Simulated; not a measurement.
## RbLuS2: single-point calculation

System: RbLuS2 (4 atoms in the cell).
Method: DFT PBE+U, scalar-relativistic, plane waves, PAW, Ueff = 5.5 eV on S p, no spin polarisation.

The structure was built on a prototype by a generator; it need not be a known phase. Figures and captions count atoms from 1; the log counts them from 0 in places.

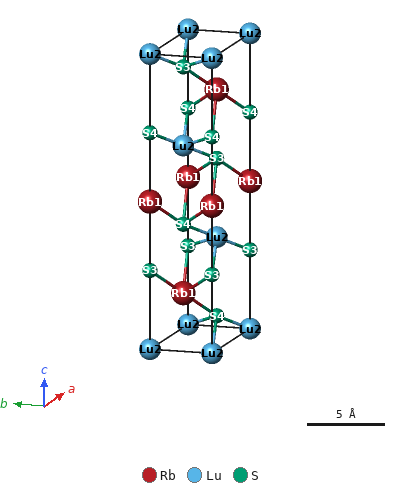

Figure 1. The structure as given in the input (ball-and-stick view of the cell 3 times as large as that of the calculation, set on its symmetry axes, seen at an oblique angle; atoms are numbered from 1 in the order of the input). An atom can appear more than once, as a periodic image.

## The input
```yaml
crystal:
  lattice:
    - [2.03549346, 1.1751927, 7.38961799]
    - [-2.03549346, 1.1751927, 7.38961799]
    - [0.0, -2.35038539, 7.38961799]
  atoms:
    - { symbol: Rb, position: [0.5, 0.5, 0.5] }
    - { symbol: Lu, position: [0.0, 0.0, 0.0] }
    - { symbol: S, position: [0.2667, 0.2667, 0.2667] }
    - { symbol: S, position: [0.7333, 0.7333, 0.7333] }
basis:
  ecutwfc: 420
kpoints:
  mp_grid: { grid: [6, 6, 6] }
hamiltonian:
  xc: pbe
  hubbard: { sites: [{ species: S, l: p, u_eff: 5.5 }] }
scf:
  occupations: { method: gaussian, width: 0.1 }
output:
  forces: true
  stress: true
  eigenvalues: true
```

Hardware: 8 threads of Arm Neoverse V2, 24 GiB of memory available, shared host.

Launch command:
```bash
dft run input.yaml --threads 8 --pin off --max-ram 14336MiB --backend cpu --events-out ev --progress --plain --runs-dir out
```

## Log
```
basis.fft_grid_basis auto: the FFT boxes are laid along the combinations [[1, 0, -1], [0, 1, -1], [0, 0, 1]] of the cell's own vectors, 4.071, 4.071 and 7.754 Å long. The dense box has 30×30×54 points. Along the cell's own vectors, as sized, it would have 54×54×54, 3.24 times as many. Of the 12 symmetry operations that the crystal satisfies within crystal.symmetry.tolerance (time reversal apart; of a slab, those that keep its plane) the dense box along the cell's own vectors carries 12, and the one as laid loses 8 of those. basis.fft_grid_basis: typed keeps the cell's own vectors: state it where this run's energies or levels are differenced outside the engine with another run's, or held beside a run that keeps those vectors.
Rb: projections on atomic orbitals take those of the free atom [Ar 3d10] 4s2 4p6 5s1, of charge +0.00 (hamiltonian.pseudopotentials.projection_atoms); the dataset's partial waves leave at most 2.5e-6 of an orbital's norm unspanned inside its sphere
Lu: projections on atomic orbitals take those of the free atom [Kr 4d10] 4f14 5s2 5p6 5d1 6s2, of charge +0.00 (hamiltonian.pseudopotentials.projection_atoms); the dataset's partial waves leave at most 5.1e-5 of an orbital's norm unspanned inside its sphere
S: projections on atomic orbitals take those of the free atom [Ne] 3s2 3p4, of charge +0.00 (hamiltonian.pseudopotentials.projection_atoms); the dataset's partial waves leave at most 1.6e-7 of an orbital's norm unspanned inside its sphere
Engine: dft, aarch64-unknown-linux-gnu
Pseudopotentials: kind: paw
Pseudopotential: Rb, paw, valence charge 9, recommended cutoff 420 eV (normal), Rb.paw
Pseudopotential: Lu, paw, valence charge 25, recommended cutoff 420 eV (normal), Lu.paw
Pseudopotential: S, paw, valence charge 6, recommended cutoff 420 eV (normal), S.paw
Functional definition: PBE
  parameter kappa = 0.804
  parameter beta = 0.06672455060314922
  exchange = pbe_x(kappa = kappa, mu = beta*pi^2/3)
  correlation = pbe_c(beta = beta)
Crystal: 4 atoms, lattice volume = 106.060 Å³
Basis set: ecut = 420 eV, 2041 PW (Γ), FFT grids on a1−a3, a2−a3, a3, exchange–correlation on 60×60×108 points (8 copies of the dense FFT grid, shifted against one another)
Bands: 28, of which v1, the nominal top of the filled ones, is band 23 counted from 1 (22 counted from 0)
Symmetry: 12 space group operations
Space group: R-3m (ITA 166), of the structure as read, at distance tolerance 4.7e-5 Å
k-points: 32 of 216
Non-local potential: Rb, projectors of the file, l = 0: 3, l = 1: 2, l = 2: 2
Non-local potential: Lu, projectors of the file, l = 0: 3, l = 1: 2, l = 2: 2, l = 3: 3
Non-local potential: S, projectors of the file, l = 0: 2, l = 1: 2, l = 2: 2
PAW form: soft (Blöchl's): semilocal exchange-correlation on the pseudo side does not see the compensation charge
PAW one-centre angular grid: Rb, 110 points (default); XC on 64 Gauss nodes
PAW one-centre angular grid: Lu, 590 points (default); XC on 64 Gauss nodes
PAW one-centre angular grid: S, 110 points (default); XC on 64 Gauss nodes
Initial density: superposition of atomic densities (chi_scale 0.1, normalization cell, long waves of neutral atoms under a Hubbard term (reshape's long-wave potential 0.06 eV rms, cloud 3.25 Å wide))
Initial wavefunctions: pseudopotential atomic-orbital guess
Functional: x = pbe(κ = 0.804, μ = 0.2195149727645171), c = pbe(β = 0.06672455060314922)
iter 1 solved again at ethr=2.69e-3 eV; its pass at ethr=3.10e-3 eV (dr2=1.24e0 eV) is discarded
SCF iter   1: F=—  HF=-19805.869733 eV  |F-HF|=—  |Δ(HF+E_count)|=         —  Δρ=3.23e-2  dr2=1.25e0  ethr=2.69e-3  ⟨swp⟩=1.0  Hψ=5395  notcnv=0
preconditioner: auto → Resta (q_TF=auto, 2.374 Å⁻¹)  ε∞=5.3  [insulator: Δε(μ)=3.039 eV  Ē_g=10.376 eV  σ=0.100 eV  W_gap=1.00  n_scr=28 (ndim 8)  ℏωp=21.6 eV  f_vac=0.000  D(μ)=0.00/eV (n_scr^D=0)  ε∞_Penn≈5.3]
SCF iter   2: F=—  HF=-19806.460710 eV  |F-HF|=—  |Δ(HF+E_count)|=   5.91e-1  Δρ=1.78e-2  dr2=5.38e-1  ethr=2.69e-3  ⟨swp⟩=3.4  Hψ=1559  notcnv=0
SCF iter   3: F=—  HF=-19806.939450 eV  |F-HF|=—  |Δ(HF+E_count)|=   4.79e-1  Δρ=1.30e-2  dr2=1.26e-1  ethr=1.17e-3  ⟨swp⟩=4.4  Hψ=2264  notcnv=0  defer=32
SCF iter   4: F=—  HF=-19806.676694 eV  |F-HF|=—  |Δ(HF+E_count)|=   2.63e-1  Δρ=4.77e-3  dr2=2.76e-2  ethr=2.73e-4  ⟨swp⟩=6.0  Hψ=3179  notcnv=0  defer=32
SCF iter   5: F=—  HF=-19806.688683 eV  |F-HF|=—  |Δ(HF+E_count)|=   1.20e-2  Δρ=1.28e-3  dr2=2.19e-3  ethr=5.99e-5  ⟨swp⟩=2.3  Hψ=1733  notcnv=0  defer=32
SCF iter   6: F=—  HF=-19806.690186 eV  |F-HF|=—  |Δ(HF+E_count)|=   1.50e-3  Δρ=4.15e-4  dr2=2.49e-4  ethr=4.76e-6  ⟨swp⟩=2.0  Hψ=1500  notcnv=0  defer=32
SCF iter   7: F=—  HF=-19806.690524 eV  |F-HF|=—  |Δ(HF+E_count)|=   3.38e-4  Δρ=2.35e-4  dr2=4.00e-5  ethr=5.42e-7  ⟨swp⟩=2.0  Hψ=1600  notcnv=0  defer=32
SCF iter   8: F=—  HF=-19806.690538 eV  |F-HF|=—  |Δ(HF+E_count)|=   1.40e-5  Δρ=6.92e-5  dr2=4.45e-6  ethr=8.69e-8  ⟨swp⟩=2.0  Hψ=1400  notcnv=0  defer=32
SCF iter   9: F=—  HF=-19806.690544 eV  |F-HF|=—  |Δ(HF+E_count)|=   5.79e-6  Δρ=1.21e-5  dr2=2.41e-7  ethr=9.68e-9  ⟨swp⟩=2.0  Hψ=1598  notcnv=0  defer=32
SCF iter  10: F=-19806.690545 eV  HF=-19806.690545 eV  |F-HF|=1.02e-8  |Δ(HF+E_count)|=   4.92e-7  Δρ=2.99e-6  dr2=1.61e-8  ethr=2.17e-10  ⟨swp⟩=14.2  Hψ=6512  notcnv=0
SCF 1 converged in 10 iterations: F = -19806.690545 eV  dr2 = 1.61e-8
  greatest PAW one-centre occupation: 0.997 electrons in one spin orbital (limit 2), on the Lu atom at site 1 (counted from 0), in its partial waves of l = 0
```

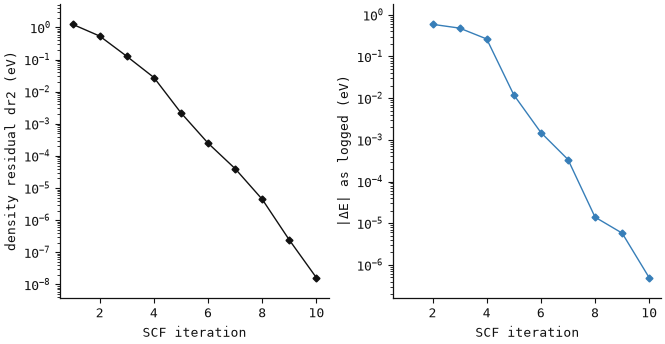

Figure 2. Convergence of the self-consistent field: density residual dr2 and size of the energy change against the SCF iteration. The residual falls at every step.

```
SCF converged after 10 iterations
Free energy (F): -19806.690545 eV
Harris-Foulkes:  -19806.690545 eV  (|F-HF|=1.02e-8)
Internal energy: -19806.690545 eV  (E = F + TS)
E sigma→0 (E₀):  -19806.690545 eV
Fermi energy:    7.085400 eV
--- Per-component energies (eV) ---
  E_band       = -210.262255
  E_kinetic    = 827.661166
  E_local      = -9599.281236  (includes V_loc(G=0)·N_el)
  E_nonlocal   = 804.960060
  E_hartree    = 4020.555974
  E_xc         = -546.338182
  E_vxc        = -574.293398  (∫ρ·V_xc dr)
  E_hubbard    = 4.035640  (on-site DFT+U / exact-exchange correction)
  E_vhub       = -20.217878  (the Hubbard potential's part of the band-sum identity)
  E_paw        = -11191.273788  (= ΣΔE_a)
  E_vpaw       = 309.800178  (= ΣTr[D̂ρ^β])
  E_aug_tail   = 0.000039  (compensation charges beyond the density's cutoff)
  E_ewald      = -4127.010218
  E_smearing   = -0.000000  (= −TS)
  E_closure    = 0.000000  (closes the sum)
  Σ components = -19806.690545   (vs F -19806.690545, Δ=0.00e0)
--- Forces (eV/Å), atoms counted from 1 ---
  atom   1  Rb     0.00000000    -0.00000000    -0.00000000
  atom   2  Lu    -0.00000000     0.00000000    -0.00000000
  atom   3  S     -0.00000000     0.00000000     0.58239214
  atom   4  S      0.00000000    -0.00000000    -0.58239214
  max |Σ_I F_I| component: 1.11e-16 eV/Å
--- Stress (GPa, compression-positive) ---
       -0.198515       0.000000      -0.000000
        0.000000      -0.198515       0.000000
       -0.000000       0.000000       1.388463
  P = ⅓ Tr σ = 0.3305 GPa (3.305 kbar)
--- Band table (eV; the first three rows and the last of 32) ---
  k-point 0: bands = ["-49.2956", "-19.9355", "-19.8458", "-19.8458", "-18.6175", "-4.2831", "-3.9795", "-2.5545", "-2.5545", "-2.0811", "2.0006", "2.0006", "2.0289", "2.0331", "2.0461", "2.0461", "2.0758", "2.7775", "4.0548", "4.0548", "5.1627", "5.2882", "5.2882", "10.1005", "10.1005", "10.1085", "10.6366", "11.8594"]
  k-point 1: bands = ["-49.2952", "-19.9357", "-19.8689", "-19.8522", "-18.6061", "-4.1593", "-3.8926", "-2.6693", "-2.5914", "-2.1971", "1.9999", "2.0074", "2.0274", "2.0348", "2.0393", "2.0454", "2.0665", "2.9930", "3.7865", "4.0963", "4.5235", "5.0568", "5.0766", "9.8133", "10.5345", "10.6397", "11.2135", "11.8897"]
  k-point 2: bands = ["-49.2948", "-19.9345", "-19.9152", "-19.8652", "-18.5845", "-3.9543", "-3.6911", "-2.7977", "-2.6635", "-2.4286", "2.0107", "2.0162", "2.0189", "2.0343", "2.0450", "2.0516", "2.0542", "2.9361", "3.3096", "3.9732", "4.1834", "4.6383", "4.7445", "9.3781", "11.1882", "11.3175", "11.8369", "12.4157"]
  k-point 31: bands = ["-49.2905", "-19.9375", "-19.8458", "-19.8458", "-18.6171", "-4.5605", "-3.4089", "-2.5550", "-2.5550", "-2.4396", "1.9991", "1.9991", "2.0118", "2.0321", "2.0460", "2.0460", "2.0758", "3.2101", "4.1336", "4.1336", "4.6192", "5.1591", "5.1591", "10.1403", "10.1595", "10.1595", "11.5825", "12.1145"]
Occupation matrices written to [file]
```

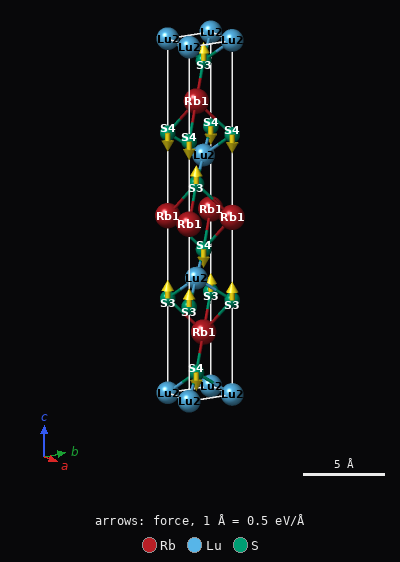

Figure 3. Forces on the atoms as yellow arrows (ball-and-stick view of the cell 3 times as large as that of the calculation, set on its symmetry axes, seen slightly off an axis; atoms are numbered from 1 in the order of the input). The largest act on S3, S4 (0.58 eV/Å). The geometry is not a stationary point of this energy.

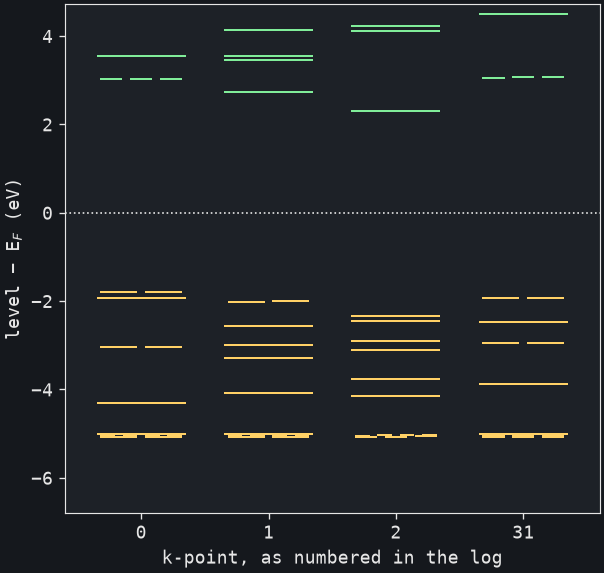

Figure 4. Kohn–Sham levels near the Fermi level (dotted) at the few k-points that the log prints; levels within 0.02 eV of each other stand side by side. Among these points the highest filled and lowest empty levels are 4.09 eV apart; the gap on the full mesh, 3.60 eV, has an edge at a point that isn't printed.

## Key numbers

- outcome: converged
- space group (tolerance 0.01 Å): R-3m (166)
- electrons treated: 46
- free energy: −19806.6905 eV
- Fermi energy: 7.085 eV
- gap on the k-point mesh: 3.60 eV
- pressure: 0.33 GPa
- largest force (length of the vector): 0.582 eV/Å
- wall time: 1.5 s (CPU time 9.7 s)
- peak memory: 0.62 GiB
